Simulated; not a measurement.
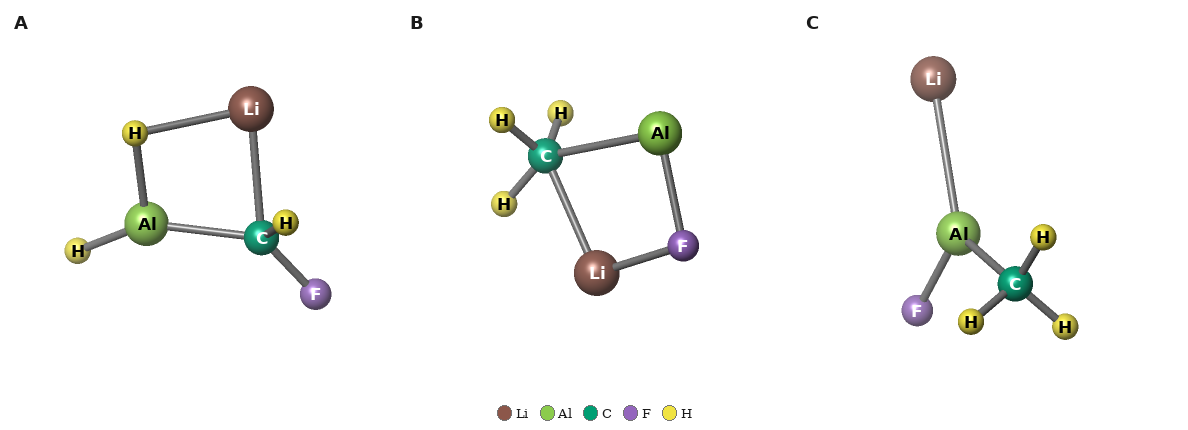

3 stationary structures of one formula. Geometries: PBE0-D4/def2-TZVP. Electronic energies: B3LYP-D4/def2-TZVPP, without zero-point energy. No frequency run is at hand to confirm each as a minimum. Each is one conformer, not always the lowest.

Rank them by energy, lowest first.

Answer. B is lowest (Cs); C lies 7.5 kcal/mol above it (Cs), A lies 84.2 kcal/mol above it (C1).

Cost: 3 timed runs behind this (B3LYP-D4/def2-TZVPP; inputs of 7 atoms) took 2.1 to 2.3 s of wall time each, on 2 threads of Arm Neoverse V2. The hosts were shared, and the program was a development build.
